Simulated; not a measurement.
# LiNO3: a trial structure relaxed, part 2 of 3

Where does LiNO3 go from the start given, KNbO3 type (Amm2, No. 38)?

DFT PBE, scalar-relativistic, plane waves, PAW. The steps go on from the part before.

### 3 Rough relaxation on the coarse mesh

input.yaml

```yaml
crystal:
  lattice:
    - [3.5411886079, 0.0, 0.0]
    - [0.0, 2.5401852807, 2.5504405486]
    - [0.0, -2.5401852807, 2.5504405486]
  atoms:
    - { symbol: Li, position: [0.5, 0.483, 0.483] }
    - { symbol: "N", position: [0.0, 0.0, 0.0] }
    - { symbol: O, position: [0.5, 0.979, 0.979] }
    - { symbol: O, position: [0.0, 0.969, 0.461] }
    - { symbol: O, position: [0.0, 0.461, 0.969] }
basis:
  ecutwfc: 420
kpoints:
  mp_grid: { grid: [6, 6, 6] }
hamiltonian:
  xc: pbe
scf:
  occupations: { method: gaussian, width: 0.1 }
  lower_state_search: "off"
output:
  forces: true
  stress: true
  eigenvalues: true
relax:
  adjacent_minimum: "off"
  f_tol: 0.04
  max_steps: 70
  cell: { stress_tol: 0.4 }
```

On the command line:

```
dft run input.yaml --threads 1 --pin off --max-ram 2560MiB --backend cpu --events-out ev --progress --plain --runs-dir out
```

The program printed:

```text
Warning: RAYON_NUM_THREADS=1 ignored (pool sized by the plan → 1); use --threads N
Engine: dft, aarch64-unknown-linux-gnu
Pseudopotentials: kind: paw
Pseudopotential: Li, paw, valence charge 3, recommended cutoff 420 eV (normal), Li.paw
Pseudopotential: N, paw, valence charge 5, recommended cutoff 420 eV (normal), N.paw
Pseudopotential: O, paw, valence charge 6, recommended cutoff 420 eV (normal), O.paw
Functional definition: PBE
  parameter kappa = 0.804
  parameter beta = 0.06672455060314922
  exchange = pbe_x(kappa = kappa, mu = beta*pi^2/3)
  correlation = pbe_c(beta = beta)
Crystal: 5 atoms, lattice volume = 45.884 Å³
Basis set: ecut = 420 eV, 903 PW (Γ), exchange–correlation on 48×50×50 points (8 copies of the dense FFT grid, shifted against one another)
Bands: 18, of which v1, the nominal top of the filled ones, is band 13 counted from 1 (12 counted from 0)
Symmetry: 4 space group operations
Space group: Amm2 (ITA 38), of the structure as read, at distance tolerance 3.6e-5 Å
k-points: 52 of 216 (time reversal used)
Non-local potential: Li, projectors of the file, l = 0: 3, l = 1: 2, l = 2: 1
Non-local potential: N, projectors of the file, l = 0: 2, l = 1: 2, l = 2: 1
Non-local potential: O, projectors of the file, l = 0: 2, l = 1: 2, l = 2: 1
PAW form: soft (Blöchl's): semilocal exchange-correlation on the pseudo side does not see the compensation charge
PAW one-centre angular grid: Li, 110 points (default); XC on 64 Gauss nodes
PAW one-centre angular grid: N, 110 points (default); XC on 64 Gauss nodes
PAW one-centre angular grid: O, 110 points (default); XC on 64 Gauss nodes
Initial density: superposition of atomic densities (neutral atoms: chi_scale 0, normalization atom), corrected by the library's trained network
Initial wavefunctions: pseudopotential atomic-orbital guess
Functional: x = pbe(κ = 0.804, μ = 0.2195149727645171), c = pbe(β = 0.06672455060314922)
SCF iter   1: F=—  HF=-2279.935620 eV  |F-HF|=—  |Δ(HF+E_count)|=         —  Δρ=2.71e-2  dr2=2.95e-1  ethr=1.77e-3  ⟨swp⟩=5.1  Hψ=3854  notcnv=0
preconditioner: auto → Kerker (q_TF=auto, 2.482 Å⁻¹)  [metal: Δε(μ)=0.064 eV  Ē_g=12.006 eV  σ=0.100 eV  W_gap=0.35  n_scr=10 (ndim 8)  ℏωp=26.9 eV  f_vac=0.000  D(μ)=2.59/eV (n_scr^D=26)]
SCF iter   2: F=—  HF=-2279.899855 eV  |F-HF|=—  |Δ(HF+E_count)|=   3.58e-2  Δρ=1.40e-2  dr2=9.11e-2  ethr=1.13e-3  ⟨swp⟩=2.0  Hψ=1514  notcnv=0
SCF iter   3: F=—  HF=-2279.884600 eV  |F-HF|=—  |Δ(HF+E_count)|=   1.53e-2  Δρ=1.82e-3  dr2=1.37e-3  ethr=3.50e-4  ⟨swp⟩=2.0  Hψ=1088  notcnv=0
SCF iter   4: F=—  HF=-2279.884486 eV  |F-HF|=—  |Δ(HF+E_count)|=   1.14e-4  Δρ=3.06e-4  dr2=7.56e-5  ethr=5.28e-6  ⟨swp⟩=1.7  Hψ=1217  notcnv=0
SCF iter   5: F=—  HF=-2279.884244 eV  |F-HF|=—  |Δ(HF+E_count)|=   2.42e-4  Δρ=1.07e-4  dr2=7.25e-6  ethr=2.91e-7  ⟨swp⟩=2.1  Hψ=1463  notcnv=0
SCF iter   6: F=—  HF=-2279.884245 eV  |F-HF|=—  |Δ(HF+E_count)|=   1.18e-6  Δρ=3.46e-5  dr2=8.74e-7  ethr=2.79e-8  ⟨swp⟩=2.0  Hψ=1314  notcnv=0
SCF iter   7: F=-2279.884246 eV  HF=-2279.884246 eV  |F-HF|=1.48e-8  |Δ(HF+E_count)|=   1.90e-7  Δρ=9.30e-6  dr2=3.71e-8  ethr=3.85e-10  ⟨swp⟩=3.5  Hψ=3739  notcnv=0
SCF 1 converged in 7 iterations: F = -2279.884246 eV  dr2 = 3.71e-8
relax step   1: F+E_penalty+E_count = -2279.88424553 eV  Δ(F+E_penalty+E_count) = +0.000e0 eV  max|allowed force component| = 6.349e0 eV/Å  Δτ_max = 0.0000 Å  P = -8.248 GPa  Ω = 45.884 Å³  (7 SCF iters, dr2 threshold 1.00e-7 eV, accepted)
[... from here on, the SCF cycles and remarks between the steps are left out ...]
relax step   2: F+E_penalty+E_count = -2280.95964670 eV  Δ(F+E_penalty+E_count) = -1.075e0 eV  max|allowed force component| = 7.057e0 eV/Å  Δτ_max = 0.0807 Å  P = -7.018 GPa  Ω = 45.319 Å³  energy of the carried Pulay correction = +3.675e-3 eV  (6 SCF iters, dr2 threshold 5.00e-7 eV, accepted)
relax step   3: F+E_penalty+E_count = -2283.35272242 eV  Δ(F+E_penalty+E_count) = -2.393e0 eV  max|allowed force component| = 4.522e0 eV/Å  Δτ_max = 0.1995 Å  P = +4.058 GPa  Ω = 44.523 Å³  energy of the carried Pulay correction = +8.934e-3 eV  (7 SCF iters, dr2 threshold 5.00e-7 eV, accepted)
relax step   4: F+E_penalty+E_count = -2283.68046524 eV  Δ(F+E_penalty+E_count) = -3.277e-1 eV  max|allowed force component| = 5.792e0 eV/Å  Δτ_max = 0.1949 Å  P = +23.302 GPa  Ω = 46.096 Å³  energy of the carried Pulay correction = -1.370e-3 eV  (7 SCF iters, dr2 threshold 5.00e-7 eV, accepted)
relax step   5: F+E_penalty+E_count = -2284.46957740 eV  Δ(F+E_penalty+E_count) = -7.891e-1 eV  max|allowed force component| = 7.673e-1 eV/Å  Δτ_max = 0.1341 Å  P = -1.828 GPa  Ω = 49.642 Å³  energy of the carried Pulay correction = -2.336e-2 eV  (8 SCF iters, dr2 threshold 5.00e-7 eV, accepted)
relax step   6: F+E_penalty+E_count = -2284.74359320 eV  Δ(F+E_penalty+E_count) = -2.740e-1 eV  max|allowed force component| = 7.367e-1 eV/Å  Δτ_max = 0.1809 Å  P = -3.649 GPa  Ω = 49.812 Å³  energy of the carried Pulay correction = -2.437e-2 eV  (7 SCF iters, dr2 threshold 5.00e-7 eV, accepted)
relax step   7: F+E_penalty+E_count = -2284.91894153 eV  Δ(F+E_penalty+E_count) = -1.753e-1 eV  max|allowed force component| = 8.989e-1 eV/Å  Δτ_max = 0.1935 Å  P = -1.967 GPa  Ω = 49.093 Å³  energy of the carried Pulay correction = -2.006e-2 eV  (7 SCF iters, dr2 threshold 5.00e-7 eV, accepted)
relax step   8: F+E_penalty+E_count = -2285.03953784 eV  Δ(F+E_penalty+E_count) = -1.206e-1 eV  max|allowed force component| = 4.896e-1 eV/Å  Δτ_max = 0.0799 Å  P = -0.888 GPa  Ω = 48.433 Å³  energy of the carried Pulay correction = -1.605e-2 eV  (8 SCF iters, dr2 threshold 5.00e-7 eV, accepted)
relax step   9: F+E_penalty+E_count = -2285.08675585 eV  Δ(F+E_penalty+E_count) = -4.722e-2 eV  max|allowed force component| = 8.286e-1 eV/Å  Δτ_max = 0.0448 Å  P = +0.613 GPa  Ω = 46.165 Å³  energy of the carried Pulay correction = -1.816e-3 eV  (8 SCF iters, dr2 threshold 5.00e-7 eV, accepted)
relax step  10: F+E_penalty+E_count = -2285.11553288 eV  Δ(F+E_penalty+E_count) = -2.878e-2 eV  max|allowed force component| = 2.018e-1 eV/Å  Δτ_max = 0.0390 Å  P = +0.510 GPa  Ω = 45.697 Å³  energy of the carried Pulay correction = +1.208e-3 eV  (7 SCF iters, dr2 threshold 5.00e-7 eV, accepted)
relax step  11: F+E_penalty+E_count = -2285.11604732 eV  Δ(F+E_penalty+E_count) = -5.144e-4 eV  max|allowed force component| = 2.112e-1 eV/Å  Δτ_max = 0.0253 Å  P = +0.019 GPa  Ω = 46.147 Å³  energy of the carried Pulay correction = -1.695e-3 eV  (7 SCF iters, dr2 threshold 5.00e-7 eV, accepted)
relax step  12: F+E_penalty+E_count = -2285.11883155 eV  Δ(F+E_penalty+E_count) = -2.784e-3 eV  max|allowed force component| = 4.737e-2 eV/Å  Δτ_max = 0.0127 Å  P = -0.520 GPa  Ω = 45.974 Å³  energy of the carried Pulay correction = -5.849e-4 eV  (6 SCF iters, dr2 threshold 5.00e-7 eV, accepted)
relax step  13: F+E_penalty+E_count = -2285.12061113 eV  Δ(F+E_penalty+E_count) = -1.780e-3 eV  max|allowed force component| = 1.976e-2 eV/Å  Δτ_max = 0.0058 Å  P = +0.327 GPa  Ω = 45.753 Å³  energy of the carried Pulay correction = +8.498e-4 eV  (6 SCF iters, dr2 threshold 5.00e-7 eV, accepted)
relax step  14: F+E_penalty+E_count = -2285.12005232 eV  Δ(F+E_penalty+E_count) = +5.588e-4 eV  max|allowed force component| = 2.027e-3 eV/Å  Δτ_max = 0.0004 Å  P = -0.009 GPa  Ω = 45.855 Å³  energy of the carried Pulay correction = +1.845e-4 eV  (5 SCF iters, dr2 threshold 5.00e-7 eV, accepted)
relax step  15: F+E_penalty+E_count = -2285.40351339 eV  Δ(F+E_penalty+E_count) = -2.835e-1 eV  max|allowed force component| = 7.769e-2 eV/Å  Δτ_max = 0.0000 Å  P = +5.989 GPa  Ω = 45.855 Å³  stress off target by 1.46e1 GPa  SCF on the basis re-selected at this cell (its energy is not comparable with the rows above)  (8 SCF iters)
relax step  16: F+E_penalty+E_count = -2285.54669055 eV  Δ(F+E_penalty+E_count) = -1.432e-1 eV  max|allowed force component| = 1.400e-1 eV/Å  Δτ_max = 0.0582 Å  P = +4.197 GPa  Ω = 47.088 Å³  energy of the carried Pulay correction = -8.088e-3 eV  (7 SCF iters, dr2 threshold 5.00e-7 eV, accepted)
relax step  17: F+E_penalty+E_count = -2285.64675977 eV  Δ(F+E_penalty+E_count) = -1.001e-1 eV  max|allowed force component| = 1.999e-1 eV/Å  Δτ_max = 0.0540 Å  P = +1.943 GPa  Ω = 48.501 Å³  energy of the carried Pulay correction = -1.744e-2 eV  (7 SCF iters, dr2 threshold 5.00e-7 eV, accepted)
relax step  18: F+E_penalty+E_count = -2285.70656548 eV  Δ(F+E_penalty+E_count) = -5.981e-2 eV  max|allowed force component| = 8.931e-2 eV/Å  Δτ_max = 0.0617 Å  P = +0.700 GPa  Ω = 49.333 Å³  energy of the carried Pulay correction = -2.327e-2 eV  (7 SCF iters, dr2 threshold 5.00e-7 eV, accepted)
relax step  19: F+E_penalty+E_count = -2285.71730649 eV  Δ(F+E_penalty+E_count) = -1.074e-2 eV  max|allowed force component| = 4.157e-2 eV/Å  Δτ_max = 0.0483 Å  P = -0.230 GPa  Ω = 49.851 Å³  energy of the carried Pulay correction = -2.725e-2 eV  (7 SCF iters, dr2 threshold 5.00e-7 eV, accepted)
relax step  20: F+E_penalty+E_count = -2285.71929204 eV  Δ(F+E_penalty+E_count) = -1.986e-3 eV  max|allowed force component| = 2.892e-2 eV/Å  Δτ_max = 0.0102 Å  P = -0.070 GPa  Ω = 49.684 Å³  energy of the carried Pulay correction = -2.615e-2 eV  (6 SCF iters, dr2 threshold 5.00e-7 eV, accepted)
relax step  21: F+E_penalty+E_count = -2285.85920120 eV  Δ(F+E_penalty+E_count) = -1.399e-1 eV  max|allowed force component| = 2.523e-2 eV/Å  Δτ_max = 0.0000 Å  P = +3.074 GPa  Ω = 49.684 Å³  stress off target by 7.69e0 GPa  SCF on the basis re-selected at this cell (its energy is not comparable with the rows above)  (8 SCF iters)
relax step  22: F+E_penalty+E_count = -2285.91515361 eV  Δ(F+E_penalty+E_count) = -5.595e-2 eV  max|allowed force component| = 3.259e-1 eV/Å  Δτ_max = 0.0433 Å  P = +0.855 GPa  Ω = 51.178 Å³  energy of the carried Pulay correction = -1.051e-2 eV  (7 SCF iters, dr2 threshold 5.00e-7 eV, accepted)
relax step  23: F+E_penalty+E_count = -2285.93769856 eV  Δ(F+E_penalty+E_count) = -2.254e-2 eV  max|allowed force component| = 3.591e-1 eV/Å  Δτ_max = 0.0395 Å  P = +1.005 GPa  Ω = 52.904 Å³  energy of the carried Pulay correction = -2.555e-2 eV  (7 SCF iters, dr2 threshold 5.00e-7 eV, accepted)
relax step  24: F+E_penalty+E_count = -2285.94556412 eV  Δ(F+E_penalty+E_count) = -7.866e-3 eV  max|allowed force component| = 1.032e-1 eV/Å  Δτ_max = 0.0521 Å  P = +0.243 GPa  Ω = 53.336 Å³  energy of the carried Pulay correction = -3.052e-2 eV  (7 SCF iters, dr2 threshold 5.00e-7 eV, accepted)
relax step  25: F+E_penalty+E_count = -2285.94543004 eV  Δ(F+E_penalty+E_count) = +1.341e-4 eV  max|allowed force component| = 2.697e-2 eV/Å  Δτ_max = 0.0113 Å  P = -0.047 GPa  Ω = 53.453 Å³  energy of the carried Pulay correction = -3.166e-2 eV  (6 SCF iters, dr2 threshold 5.00e-7 eV, accepted)
relax step  26: F+E_penalty+E_count = -2286.00799278 eV  Δ(F+E_penalty+E_count) = -6.256e-2 eV  max|allowed force component| = 3.163e-2 eV/Å  Δτ_max = 0.0000 Å  P = +0.720 GPa  Ω = 53.453 Å³  stress off target by 2.68e0 GPa  SCF on the basis re-selected at this cell (its energy is not comparable with the rows above)  (8 SCF iters)
relax step  27: F+E_penalty+E_count = -2286.01865590 eV  Δ(F+E_penalty+E_count) = -1.066e-2 eV  max|allowed force component| = 1.445e-1 eV/Å  Δτ_max = 0.0375 Å  P = +0.035 GPa  Ω = 54.583 Å³  energy of the carried Pulay correction = -7.292e-3 eV  (7 SCF iters, dr2 threshold 5.00e-7 eV, accepted)
relax step  28: F+E_penalty+E_count = -2286.01312688 eV  Δ(F+E_penalty+E_count) = +5.529e-3 eV  max|allowed force component| = 4.763e-1 eV/Å  Δτ_max = 0.0071 Å  P = -0.073 GPa  Ω = 55.173 Å³  energy of the carried Pulay correction = -1.148e-2 eV  (6 SCF iters, dr2 threshold 5.00e-7 eV, rejected (line search))
relax step  29: F+E_penalty+E_count = -2286.01877736 eV  Δ(F+E_penalty+E_count) = -1.215e-4 eV  max|allowed force component| = 7.730e-3 eV/Å  Δτ_max = 0.0073 Å  P = +0.073 GPa  Ω = 54.770 Å³  energy of the carried Pulay correction = -8.618e-3 eV  (8 SCF iters, accepted)
relax step  30: F+E_penalty+E_count = -2286.03107448 eV  Δ(F+E_penalty+E_count) = -1.230e-2 eV  max|allowed force component| = 1.050e-2 eV/Å  Δτ_max = 0.0000 Å  P = +0.215 GPa  Ω = 54.770 Å³  stress off target by 9.42e-1 GPa  SCF on the basis re-selected at this cell (its energy is not comparable with the rows above)  (7 SCF iters)
relax step  31: F+E_penalty+E_count = -2286.03095006 eV  Δ(F+E_penalty+E_count) = +1.244e-4 eV  max|allowed force component| = 1.188e-2 eV/Å  Δτ_max = 0.0190 Å  P = +0.031 GPa  Ω = 55.217 Å³  energy of the carried Pulay correction = -2.785e-3 eV  (6 SCF iters, dr2 threshold 5.00e-7 eV, accepted)
relax step  32: F+E_penalty+E_count = -2286.03398470 eV  Δ(F+E_penalty+E_count) = -3.035e-3 eV  max|allowed force component| = 1.100e-2 eV/Å  Δτ_max = 0.0000 Å  P = +0.064 GPa  Ω = 55.217 Å³  stress off target by 4.02e-1 GPa  SCF on the basis re-selected at this cell (its energy is not comparable with the rows above)  (5 SCF iters)
relax step  33: F+E_penalty+E_count = -2286.03348408 eV  Δ(F+E_penalty+E_count) = +5.006e-4 eV  max|allowed force component| = 4.008e-2 eV/Å  Δτ_max = 0.0027 Å  P = +0.114 GPa  Ω = 55.348 Å³  energy of the carried Pulay correction = -8.064e-4 eV  (6 SCF iters, dr2 threshold 4.05e-7 eV, accepted)
relax step  34: F+E_penalty+E_count = -2286.03335038 eV  Δ(F+E_penalty+E_count) = +1.337e-4 eV  max|allowed force component| = 2.055e-2 eV/Å  Δτ_max = 0.0010 Å  P = -0.052 GPa  Ω = 55.375 Å³  energy of the carried Pulay correction = -9.607e-4 eV  (6 SCF iters, dr2 threshold 1.00e-7 eV, accepted)
relax step  35: F+E_penalty+E_count = -2286.03435849 eV  Δ(F+E_penalty+E_count) = -1.008e-3 eV  max|allowed force component| = 2.032e-2 eV/Å  Δτ_max = 0.0000 Å  P = -0.042 GPa  Ω = 55.375 Å³  stress off target by 1.38e-1 GPa  SCF on the basis re-selected at this cell (its energy is not comparable with the rows above)  (5 SCF iters)
basis re-selected at this cell: Δ(F+E_penalty+E_count) = -1.008e-3 eV, ΔP = +0.009 GPa vs the last step (what re-selecting the basis moved, of the pressure what is left beyond the Pulay correction that the steps carried, after the strain that the cell walked since its last selection, with what the two solves' SCF thresholds leave and, on support functions, any second-order correction that the steps lacked; it is no measure of the basis error at this ecutwfc). The dense FFT grid was sized anew with the basis: this SCF ran on 20×36×36 points, the steps before it on 20×32×32, so part of this shift can come from that change (see relax.cell in the input reference). This SCF's stress stands 1.38e-1 GPa from its target on what of the cell is left free (relax.cell.stress_tol is 4.00e-1 GPa) and its largest allowed force component is 2.03e-2 eV/Å (relax.f_tol is 4.00e-2 eV/Å): within both
SCF converged after 5 iterations
Free energy (F): -2286.034358 eV
Harris-Foulkes:  -2286.034358 eV  (|F-HF|=8.37e-9)
Internal energy: -2286.034358 eV  (E = F + TS)
E sigma→0 (E₀):  -2286.034358 eV
Fermi energy:    2.145022 eV
--- Per-component energies (eV) ---
  E_band       = -251.960372
  E_kinetic    = 672.682094
  E_local      = -2014.943068  (includes V_loc(G=0)·N_el)
  E_nonlocal   = 157.372030
  E_hartree    = 718.709909
  E_xc         = -287.995403
  E_vxc        = -367.037603  (∫ρ·V_xc dr)
  E_paw        = -621.226264  (= ΣΔE_a)
  E_vpaw       = -137.460776  (= ΣTr[D̂ρ^β])
  E_aug_tail   = 0.007392  (compensation charges beyond the density's cutoff)
  E_ewald      = -910.641048
  E_smearing   = -0.000000  (= −TS)
  E_closure    = -0.000000  (closes the sum)
  Σ components = -2286.034358   (vs F -2286.034358, Δ=0.00e0)
--- Forces (eV/Å), atoms counted from 1 ---
  atom   1  Li    -0.00000000     0.00000000    -0.00104262
  atom   2  N     -0.00000000     0.00000000     0.00417367
  atom   3  O      0.00000000     0.00000000     0.01432797
  atom   4  O     -0.00000000     0.02031824    -0.00872961
  atom   5  O     -0.00000000    -0.02031824    -0.00872961
  max |Σ_I F_I| component: 1.86e-7 eV/Å
--- Stress (GPa, compression-positive) ---
        0.013408      -0.000000       0.000000
       -0.000000      -0.137800       0.000000
        0.000000       0.000000      -0.002747
  P = ⅓ Tr σ = -0.0424 GPa (-0.424 kbar)
--- Band table (eV; the first three rows and the last of 52) ---
  k-point 0: bands = ["-41.8404", "-23.8022", "-19.2091", "-15.5936", "-9.0208", "-6.0565", "-5.1376", "-5.0727", "-0.5069", "0.2363", "0.5273", "1.1337", "1.6931", "2.5929", "6.0694", "8.5422", "10.8950", "13.6155"]
  k-point 1: bands = ["-41.8404", "-23.7988", "-19.2197", "-15.6076", "-8.9053", "-6.1314", "-5.1288", "-5.0145", "-0.6285", "0.0903", "0.4871", "1.1262", "1.5700", "2.7721", "6.1391", "8.8609", "11.1553", "13.2202"]
  k-point 2: bands = ["-41.8404", "-23.7918", "-19.2411", "-15.6351", "-8.6474", "-6.3147", "-5.1109", "-4.8843", "-0.8583", "-0.2112", "0.4065", "1.1141", "1.4184", "3.0444", "6.2768", "9.6071", "11.6581", "12.6567"]
  k-point 51: bands = ["-41.8115", "-23.1813", "-18.8727", "-15.1661", "-9.7509", "-6.5801", "-6.5348", "-5.4529", "-2.1881", "-0.1166", "0.3486", "0.6365", "1.5751", "4.5027", "5.4304", "10.4753", "11.7154", "13.8793"]
--- Relaxed structure (29 steps of the walk, 28 accepted, 6 SCFs on fresh bases) ---
  F+E_penalty+E_count = -2286.03435849 eV   max|allowed force component| = 2.032e-2 eV/Å   (the final SCF, on the basis selected at the relaxed cell)
  cell:  # Å, volume = 55.3749 Å³
    - [2.6949070118423206, 2.5113193376954664e-18, -7.221730720088788e-17]
    - [-5.021103134197054e-17, 2.5077335365445994, 4.096924111704989]
    - [-5.3813898697027516e-17, -2.5077335365445994, 4.096924111704989]
  atoms:
    - { symbol: Li, position: [0.5, 0.6746529531507844, 0.6746529531507844] }
    - { symbol: N, position: [-4.196184116238671e-18, 0.05247810687160993, 0.05247810687160993] }
    - { symbol: O, position: [0.5, 0.9163058171808006, 0.9163058171808006] }
    - { symbol: O, position: [4.957234605234833e-18, 0.9071200406771401, 0.34144308211966534] }
    - { symbol: O, position: [9.550578035237351e-18, 0.34144308211966534, 0.9071200406771401] }
```

Wall time 3.1 min (1 thread of Arm Neoverse V2, shared host); peak memory 0.36 GiB.

Step by step:

| step | E - E(step 1) (eV/cell) | largest force component (eV/Å) | pressure (GPa) | volume (Å³) |
| --- | --- | --- | --- | --- |
| 1 | 0.0000 | 6.3495 | -8.25 | 45.88 |
| 2 | -1.0754 | 7.0571 | -7.02 | 45.32 |
| 3 | -3.4685 | 4.5221 | 4.06 | 44.52 |
| 4 | -3.7962 | 5.7920 | 23.30 | 46.10 |
| 5 | -4.5853 | 0.7673 | -1.83 | 49.64 |
| 6 | -4.8593 | 0.7367 | -3.65 | 49.81 |
| 7 | -5.0347 | 0.8989 | -1.97 | 49.09 |
| 8 | -5.1553 | 0.4896 | -0.89 | 48.43 |
| 9 | -5.2025 | 0.8286 | 0.61 | 46.17 |
| 10 | -5.2313 | 0.2018 | 0.51 | 45.70 |
| 11 | -5.2318 | 0.2112 | 0.02 | 46.15 |
| 12 | -5.2346 | 0.0474 | -0.52 | 45.97 |
| 13 | -5.2364 | 0.0198 | 0.33 | 45.75 |
| 14 | -5.2358 | 0.0020 | -0.01 | 45.86 |
| 15 | -5.5193 | 0.0777 | 5.99 | 45.86 |
| 16 | -5.6624 | 0.1400 | 4.20 | 47.09 |
| 17 | -5.7625 | 0.1999 | 1.94 | 48.50 |
| 18 | -5.8223 | 0.0893 | 0.70 | 49.33 |
| 19 | -5.8331 | 0.0416 | -0.23 | 49.85 |
| 20 | -5.8350 | 0.0289 | -0.07 | 49.68 |
| 21 | -5.9750 | 0.0252 | 3.07 | 49.68 |
| 22 | -6.0309 | 0.3259 | 0.86 | 51.18 |
| 23 | -6.0535 | 0.3591 | 1.01 | 52.90 |
| 24 | -6.0613 | 0.1032 | 0.24 | 53.34 |
| 25 | -6.0612 | 0.0270 | -0.05 | 53.45 |
| 26 | -6.1237 | 0.0316 | 0.72 | 53.45 |
| 27 | -6.1344 | 0.1445 | 0.04 | 54.58 |
| 28 | -6.1289 | 0.4763 | -0.07 | 55.17 |
| 29 | -6.1345 | 0.0077 | 0.07 | 54.77 |
| 30 | -6.1468 | 0.0105 | 0.22 | 54.77 |
| 31 | -6.1467 | 0.0119 | 0.03 | 55.22 |
| 32 | -6.1497 | 0.0110 | 0.06 | 55.22 |
| 33 | -6.1492 | 0.0401 | 0.11 | 55.35 |
| 34 | -6.1491 | 0.0206 | -0.05 | 55.37 |
| 35 | -6.1501 | 0.0203 | -0.04 | 55.37 |

Step 1 is the start. Steps 15, 21, 26, 30, 32, 35 each repeat the geometry before them on a plane-wave basis chosen anew, so the energy can jump there without any move. Step 28 was tried and not accepted.

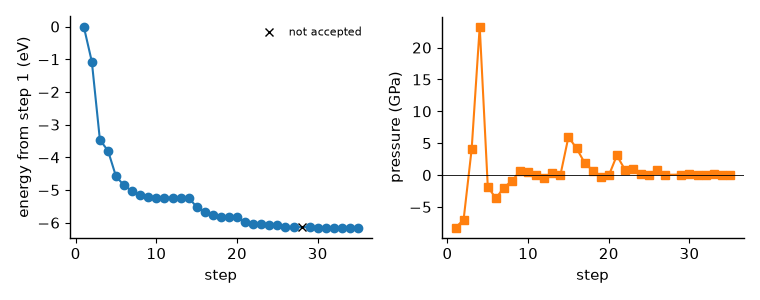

Energy and pressure along the relaxation.

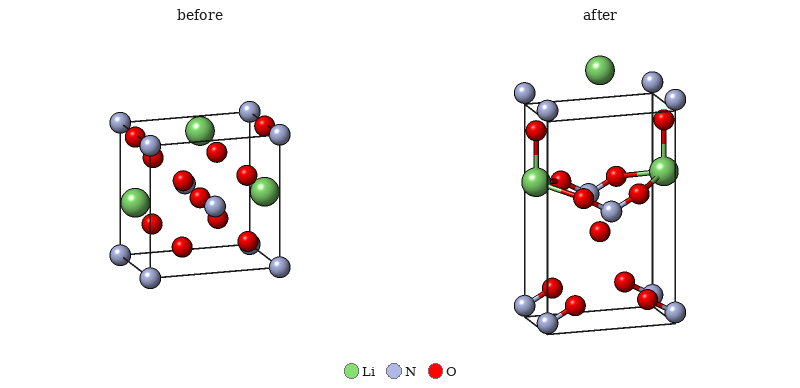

The structure before (left) and after (right) the relaxation, drawn at the same scale.

Lengths and angles in the start's conventional setting:

|  | before | after | change |
| --- | --- | --- | --- |
| a (Å) | 3.541 | 2.695 | -23.9 % |
| b (Å) | 5.080 | 5.015 | -1.3 % |
| c (Å) | 5.101 | 8.194 | +60.6 % |
| volume (Å³/atom) | 9.18 | 11.07 | +20.7 % |
| shortest distance (Å) | 1.663 | 1.238 | -25.5 % |
| space group (0.01 Å) | Amm2 | Amm2 | same |

The run keeps the 4 symmetry operations of the start, so it could not have lowered the symmetry.

(Continued in part 3 of 3.)
